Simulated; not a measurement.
# TiC/MoS2/TiC: conductance against the thickness of the layer, part 2 of 6

How fast does the current through TiC/MoS2/TiC fall with each added layer? Both electrodes are TiC rock salt(111); the barrier is MoS2 3R layers (two layers in the relaxed core). In the first transport cell, after relaxation, the nearest pair of electrode and barrier is Ti–S at 2.49 Å, along the normal, at the lower face and Ti–S at 2.49 Å, along the normal, at the upper one. All share a net of side 3.17 Å, which strains the lower electrode by +3.5 % and the barrier by +0.0 %, against typed lattice constants near PBE's. The first steps treat the bulk electrodes alone.

PBE+D3(BJ) DFT, plane waves, PAW files (the session's first sound run).

So far: Set-up; The strained electrode.

**3. Relaxing the interfaces**

System of this step: TiC/MoS2/TiC. The cell holds 14 atoms: 4 C, 4 Ti, 4 S and 2 Mo. Its edges and angles: a = 3.170 Å, b = 3.170 Å, c = 38.368 Å, α = 90.0°, β = 90.0°, γ = 120.0°. Vacuum lies along c.

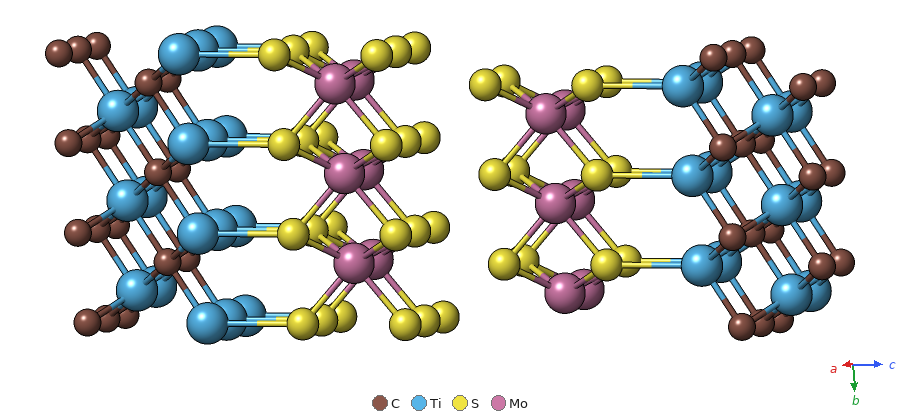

The cell of this step (carbon brown, titanium blue, sulfur yellow, molybdenum pink). Bonds to atoms that aren't drawn are left out. 2×3×1 cells are drawn. Some periodic images of atoms are drawn too.

The starting distances are typed guesses, too rough for a quantity that is exponential in distance. A short slab in vacuum serves: only the barrier and the layers next to it are taken over, and later cells can add or drop layers in the barrier's middle. The dipole correction removes the field that unlike faces would set up across the vacuum. Dispersion is added because the sheets are held by van der Waals forces.

Contents of input.yaml:

```yaml
crystal:
  lattice:
    - [3.17, 0.0, 0.0]
    - [-1.585, 2.74530053, 0.0]
    - [0.0, 0.0, 38.3675415886]
  atoms:
    - { symbol: C, position: [0.0, 0.0, 0.2085095805] }
    - { symbol: Ti, position: [0.33333333, 0.66666667, 0.2402821324] }
    - { symbol: C, position: [0.66666667, 0.33333333, 0.2720546844] }
    - { symbol: Ti, position: [0.0, 0.0, 0.3038272364] }
    - { symbol: S, position: [0.0, 0.0, 0.3794119593] }
    - { symbol: Mo, position: [0.66666667, 0.33333333, 0.4200713275] }
    - { symbol: S, position: [0.0, 0.0, 0.4607306957] }
    - { symbol: S, position: [0.66666667, 0.33333333, 0.5392693043] }
    - { symbol: Mo, position: [0.33333333, 0.66666667, 0.5799286725] }
    - { symbol: S, position: [0.66666667, 0.33333333, 0.6205880407] }
    - { symbol: Ti, position: [0.66666667, 0.33333333, 0.6961727636] }
    - { symbol: C, position: [0.0, 0.0, 0.7279453156] }
    - { symbol: Ti, position: [0.33333333, 0.66666667, 0.7597178676] }
    - { symbol: C, position: [0.66666667, 0.33333333, 0.7914904195] }
kpoints:
  mp_grid: { grid: [8, 8, 1] }
scf:
  occupations: { method: fermi_dirac, width: 0.1 }
  max_iter: 150
hamiltonian:
  xc: pbe
  dispersion: d3bj
efield:
  axis: 3
  dipole_correction: true
relax:
  f_tol: 0.04
  max_steps: 60
output:
  forces: true
```

On the command line:

```console
dft run input.yaml --threads 4 --pin off --max-ram 10240MiB --backend cpu --events-out ev --progress --plain --runs-dir out
```

Numbers of over 12 decimals in the logs are rounded to 6 here.

Output:

```text
[...]
Crystal: 14 atoms, lattice volume = 333.897 Å³
Basis set: ecut = 420 eV, 6489 PW (Γ), exchange–correlation on 48×48×540 points (8 copies of the dense FFT grid, shifted against one another)
Bands: 72, of which v1, the nominal top of the filled ones, is band 58 counted from 1 (57 counted from 0)
Symmetry: 6 space group operations
[...]
k-points: 10 of 64 (time reversal used)
[...]
SCF iter   1: F=—  HF=-24528.901279 eV  |F-HF|=—  |Δ(HF+E_count)|=         —  Δρ=7.87e-3  dr2=2.27e0  ethr=1.77e-3  p=0.001 e·Å  D=4.49e-4 V/Å  ΔV_dip=-0.02 eV  dr2_dipole=2.16e-2  V_vac-E_F(+/−)=7.13/7.15 eV  ⟨swp⟩=7.4  Hψ=3368  notcnv=0
efield: sawtooth ramp at fractional position 0.9500 (placed from the atoms, in the widest stretch of the axis that holds none; the zero of the levels goes with the place), width 0.1000; the density the first Hamiltonian is built on has a dipole p = 0.001 e·Å; the dipole correction subtracts the counter field D = 4.49e-4 V/Å, which shifts the + side's vacuum level by -0.02 eV against the − side's; the planar-averaged density in the ramp window peaks in size at 1.2e-4 e/Å³
[...]
SCF iter   2: F=—  HF=-24528.800453 eV  |F-HF|=—  |Δ(HF+E_count)|=   1.01e-1  Δρ=4.04e-3  dr2=2.53e-1  ethr=1.77e-3  p=0.001 e·Å  D=3.16e-4 V/Å  ΔV_dip=-0.01 eV  dr2_dipole=2.99e-3  V_vac-E_F(+/−)=6.73/6.74 eV  ⟨swp⟩=1.9  Hψ=854  notcnv=0
[...]
SCF iter   8: F=-24528.794462 eV  HF=-24528.794464 eV  |F-HF|=2.36e-6  |Δ(HF+E_count)|=   2.64e-5  Δρ=3.29e-5  dr2=7.54e-6  ethr=3.45e-8  p=0.000 e·Å  D=2.03e-4 V/Å  ΔV_dip=-0.01 eV  dr2_dipole=2.66e-7  V_vac-E_F(+/−)=6.75/6.75 eV  ⟨swp⟩=4.2  Hψ=2247  notcnv=0
SCF 1 converged in 8 iterations: F = -24528.794462 eV  dr2 = 7.54e-6
[...]
relax step   1: F+E_penalty+E_count = -24528.79446158 eV  Δ(F+E_penalty+E_count) = +0.000e0 eV  max|allowed force component| = 1.915e0 eV/Å  Δτ_max = 0.0000 Å  (8 SCF iters, dr2 threshold 4.00e-5 eV, accepted)
[...]
SCF iter   1: F=—  HF=-24530.088799 eV  |F-HF|=—  |Δ(HF+E_count)|=         —  Δρ=1.72e-2  dr2=4.16e0  ethr=3.10e-3  p=0.000 e·Å  D=2.03e-4 V/Å  ΔV_dip=-0.01 eV  dr2_dipole=2.96e-3  V_vac-E_F(+/−)=7.01/7.02 eV  ⟨swp⟩=4.8  Hψ=1827  notcnv=0
efield: sawtooth ramp at fractional position 0.9500 (handed on by an earlier solve), width 0.1000; the density the first Hamiltonian is built on has a dipole p = 0.000 e·Å; the dipole correction subtracts the counter field D = 2.03e-4 V/Å, which shifts the + side's vacuum level by -0.01 eV against the − side's; the planar-averaged density in the ramp window peaks in size at 5.8e-6 e/Å³
[...]
SCF iter   2: F=—  HF=-24529.949992 eV  |F-HF|=—  |Δ(HF+E_count)|=   1.39e-1  Δρ=9.59e-3  dr2=4.72e-1  ethr=3.10e-3  p=0.000 e·Å  D=2.57e-4 V/Å  ΔV_dip=-0.01 eV  dr2_dipole=3.00e-3  V_vac-E_F(+/−)=6.75/6.76 eV  ⟨swp⟩=2.1  Hψ=1184  notcnv=0
[...]
SCF iter   7: F=-24529.867753 eV  HF=-24529.867772 eV  |F-HF|=1.89e-5  |Δ(HF+E_count)|=   1.27e-5  Δρ=6.32e-5  dr2=2.79e-5  ethr=8.62e-8  p=0.000 e·Å  D=1.54e-4 V/Å  ΔV_dip=-0.01 eV  dr2_dipole=1.75e-6  V_vac-E_F(+/−)=6.78/6.78 eV  ⟨swp⟩=3.0  Hψ=2757  notcnv=0
SCF 2 converged in 7 iterations: F = -24529.867753 eV  dr2 = 2.79e-5
[...]
relax step   2: F+E_penalty+E_count = -24529.86775321 eV  Δ(F+E_penalty+E_count) = -1.073e0 eV  max|allowed force component| = 1.790e0 eV/Å  Δτ_max = 0.1943 Å  (7 SCF iters, dr2 threshold 1.00e-4 eV, accepted)
SCF iter   1: F=—  HF=-24531.902932 eV  |F-HF|=—  |Δ(HF+E_count)|=         —  Δρ=2.81e-2  dr2=1.54e1  ethr=3.10e-3  p=0.000 e·Å  D=1.54e-4 V/Å  ΔV_dip=-0.01 eV  dr2_dipole=1.82e-3  V_vac-E_F(+/−)=7.03/7.04 eV  ⟨swp⟩=6.2  Hψ=1881  notcnv=0
[...]
SCF iter   9: F=-24531.094374 eV  HF=-24531.094417 eV  |F-HF|=4.30e-5  |Δ(HF+E_count)|=   8.51e-6  Δρ=3.04e-5  dr2=4.04e-5  ethr=8.62e-8  p=-0.000 e·Å  D=-2.22e-4 V/Å  ΔV_dip=0.01 eV  dr2_dipole=4.69e-6  V_vac-E_F(+/−)=6.43/6.42 eV  ⟨swp⟩=3.3  Hψ=2515  notcnv=0
SCF 3 converged in 9 iterations: F = -24531.094374 eV  dr2 = 4.04e-5
relax step   3: F+E_penalty+E_count = -24531.09437374 eV  Δ(F+E_penalty+E_count) = -1.227e0 eV  max|allowed force component| = 1.038e0 eV/Å  Δτ_max = 0.1945 Å  (9 SCF iters, dr2 threshold 1.00e-4 eV, accepted)
[...]
relax step   4: F+E_penalty+E_count = -24531.38718225 eV  Δ(F+E_penalty+E_count) = -2.928e-1 eV  max|allowed force component| = 3.952e-1 eV/Å  Δτ_max = 0.1949 Å  (7 SCF iters, dr2 threshold 1.00e-4 eV, accepted)
[...]
relax step   5: F+E_penalty+E_count = -24531.46217734 eV  Δ(F+E_penalty+E_count) = -7.500e-2 eV  max|allowed force component| = 5.322e-1 eV/Å  Δτ_max = 0.2000 Å  (7 SCF iters, dr2 threshold 2.26e-5 eV, accepted)
[...]
relax step   6: F+E_penalty+E_count = -24531.53635359 eV  Δ(F+E_penalty+E_count) = -7.418e-2 eV  max|allowed force component| = 3.892e-1 eV/Å  Δτ_max = 0.1903 Å  (7 SCF iters, dr2 threshold 4.10e-5 eV, accepted)
[...]
relax step   7: F+E_penalty+E_count = -24531.58468654 eV  Δ(F+E_penalty+E_count) = -4.833e-2 eV  max|allowed force component| = 6.345e-2 eV/Å  Δτ_max = 0.1555 Å  (6 SCF iters, dr2 threshold 8.10e-5 eV, accepted)
[...]
relax step   8: F+E_penalty+E_count = -24531.60550742 eV  Δ(F+E_penalty+E_count) = -2.082e-2 eV  max|allowed force component| = 8.182e-2 eV/Å  Δτ_max = 0.1951 Å  (10 SCF iters, accepted)
[...]
relax step   9: F+E_penalty+E_count = -24531.60547494 eV  Δ(F+E_penalty+E_count) = +3.248e-5 eV  max|allowed force component| = 1.544e-1 eV/Å  Δτ_max = 0.0236 Å  (8 SCF iters, rejected (line search))
SCF iter   1: F=—  HF=-24531.609246 eV  |F-HF|=—  |Δ(HF+E_count)|=         —  Δρ=1.49e-3  dr2=2.67e-2  ethr=2.18e-4  p=-0.002 e·Å  D=-1.15e-3 V/Å  ΔV_dip=0.04 eV  dr2_dipole=2.15e-3  V_vac-E_F(+/−)=6.04/5.99 eV  ⟨swp⟩=2.0  Hψ=1097  notcnv=0
[...]
SCF iter   7: F=-24531.607666 eV  HF=-24531.607666 eV  |F-HF|=1.87e-8  |Δ(HF+E_count)|=   3.06e-7  Δρ=3.47e-6  dr2=7.55e-8  ethr=8.62e-11  p=-0.002 e·Å  D=-1.14e-3 V/Å  ΔV_dip=0.04 eV  dr2_dipole=1.50e-8  V_vac-E_F(+/−)=6.03/5.99 eV  ⟨swp⟩=5.1  Hψ=2657  notcnv=0
SCF 10 converged in 7 iterations: F = -24531.607666 eV  dr2 = 7.55e-8
relax step  10: F+E_penalty+E_count = -24531.60766568 eV  Δ(F+E_penalty+E_count) = -2.158e-3 eV  max|allowed force component| = 1.412e-2 eV/Å  Δτ_max = 0.0114 Å  (7 SCF iters, accepted)
SCF converged after 7 iterations
Free energy (F): -24531.607666 eV
[...]
Internal energy: -24531.427711 eV  (E = F + TS)
E sigma→0 (E₀):  -24531.517688 eV
Entropy (-TS):   -0.179954 eV (-12.854 meV/atom)
Fermi energy:    4.766547 eV
Dipole field:    D = -0.001012 V/Å  (p = -0.001867 e·Å, saw-weighted, corrected)
Work function:   Φ+ = 6.0289 eV   Φ− = 5.9901 eV
Levels:          The Fermi level and band energies are counted from a zero that moves with the ramp; work functions are not
[...]
--- Forces (eV/Å), atoms counted from 1 ---
  atom   1  C     -0.00000000     0.00000000    -0.00287510
  atom   2  Ti     0.00000000    -0.00000000     0.00391180
  atom   3  C     -0.00000000     0.00000000     0.01239222
  atom   4  Ti     0.00000000     0.00000000     0.00623358
  atom   5  S     -0.00000000     0.00000000    -0.00257262
  atom   6  Mo    -0.00000000     0.00000000    -0.01413548
  atom   7  S      0.00000000     0.00000000    -0.01226197
  atom   8  S      0.00000000     0.00000000     0.01375034
  atom   9  Mo    -0.00000000     0.00000000     0.01324915
  atom  10  S     -0.00000000     0.00000000     0.00236688
  atom  11  Ti    -0.00000000     0.00000000    -0.00396321
  atom  12  C      0.00000000    -0.00000000    -0.00336126
  atom  13  Ti    -0.00000000     0.00000000    -0.00731632
  atom  14  C      0.00000000    -0.00000000    -0.00567241
  max |Σ_I F_I| component: 2.54e-4 eV/Å
--- Relaxed structure (10 steps of the walk, 9 accepted, 0 SCFs on fresh bases) ---
  F+E_penalty+E_count = -24531.60766568 eV   max|allowed force component| = 1.412e-2 eV/Å
  atoms:
    - { symbol: C, position: [-1.9145572677111115e-17, -3.436404601999737e-17, 0.237680] }
    - { symbol: Ti, position: [0.333333, 0.666667, 0.254876] }
    - { symbol: C, position: [0.666667, 0.333333, 0.296021] }
    - { symbol: Ti, position: [-4.258914120226863e-18, -3.436404601999722e-17, 0.316380] }
    - { symbol: S, position: [5.301919728988476e-18, -3.4364046019997167e-17, 0.381292] }
    - { symbol: Mo, position: [0.666667, 0.333333, 0.422648] }
    - { symbol: S, position: [4.698970176909258e-18, -3.436404601999718e-17, 0.463284] }
    - { symbol: S, position: [0.666667, 0.333333, 0.536655] }
    - { symbol: Mo, position: [0.333333, 0.666667, 0.577301] }
    - { symbol: S, position: [0.666667, 0.333333, 0.618583] }
    - { symbol: Ti, position: [0.666667, 0.333333, 0.683590] }
    - { symbol: C, position: [2.8496685565127935e-17, -3.4364046019996076e-17, 0.703933] }
    - { symbol: Ti, position: [0.333333, 0.666667, 0.745217] }
    - { symbol: C, position: [0.666667, 0.333333, 0.762541] }
```

Elapsed: 54 s, on 4 threads of Arm Neoverse V1, shared host; peak memory 0.89 GiB; 3.5 min of CPU time.

The steps of the relaxation:

```csv
step,energy less that of the first step (eV),largest force component (eV/Å)
1,0.0000,1.9150
2,-1.0733,1.7905
3,-2.2999,1.0383
4,-2.5927,0.3952
5,-2.6677,0.5322
6,-2.7419,0.3892
7,-2.7902,0.0635
8,-2.8110,0.0818
9,-2.8110,0.1544
10,-2.8132,0.0141
```

Relaxation step 9 was tried and not accepted.

Forces are held to the 6 operations that the run works with; a distortion that breaks them can't arise in this run.

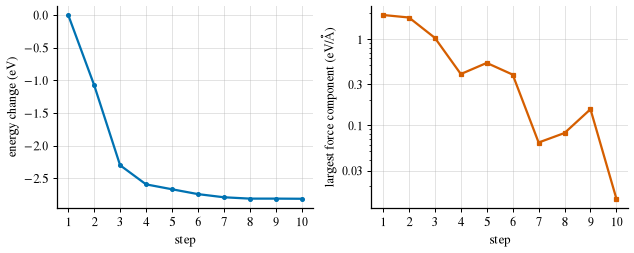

Energy and largest force along the relaxation.

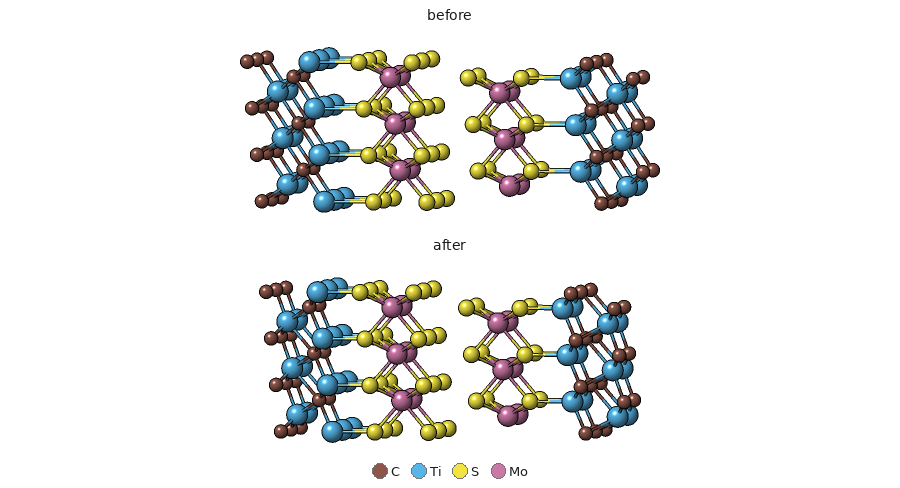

The structure before and after the relaxation, drawn at the same scale. Bonds to atoms that aren't drawn are left out.

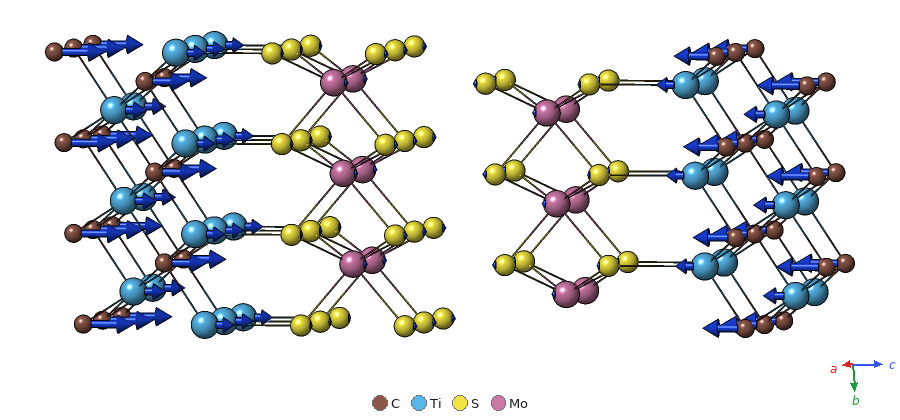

Displacements in the relaxation, exaggerated; the longest in the cell stands for 1.12 Å. Bonds to atoms that aren't drawn are left out. 2×3×1 cells are drawn. Some periodic images of atoms are drawn too.

The atoms that moved most (Å):

```csv
atom,dx,dy,dz,length
C1,0.000,0.000,1.119,1.119
C14,0.000,0.000,-1.111,1.111
C12,0.000,0.000,-0.921,0.921
C3,0.000,0.000,0.920,0.920
Ti2,0.000,0.000,0.560,0.560
Ti13,0.000,0.000,-0.556,0.556
Ti11,0.000,0.000,-0.483,0.483
Ti4,0.000,0.000,0.482,0.482
```

This step gave:

```
free energy               : -24531.6077 eV
Fermi energy              : 4.767 eV
work function, upper face : 6.029 eV
work function, lower face : 5.990 eV
dipole moment             : -0.001867 e·Å
dipole field              : -0.001012 V/Å
```

The largest force component on a free atom ends at 0.014 eV/Å. The work functions of the outer faces are 5.99 and 6.03 eV.

(Part 2 of 6 ends here.)

[Logs are printed without paths, hosts, clocks, repeated set-up lines and the standing remarks that a program may print on its own settings, such as how far it seeks lower states.]

[Hosts, paths, dates, database ids (printed as entryN), source tags and the programs' standing remarks are cut or masked in the printed files.]
